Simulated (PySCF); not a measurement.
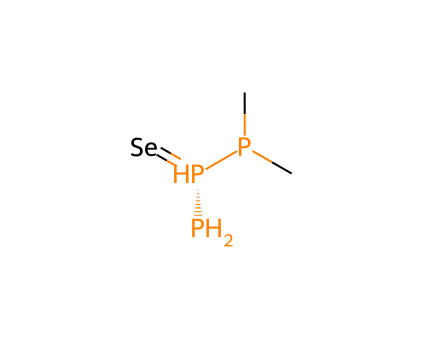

Source: calculation with PySCF.

A structural formula.

Q: Give its SMILES.

A: CP(C)[P@H](P)=[Se]

Q: Give the formula, hydrogens included.

A: C2H9P3Se.

Q: An optimisation with GFN2-xTB gave a structure of which point group?

A: C1.

The TDDFT CAM-B3LYP/def2-SVPD run behind this (15 atoms in its input) took 2.2 min of wall time on one thread (processor not recorded).
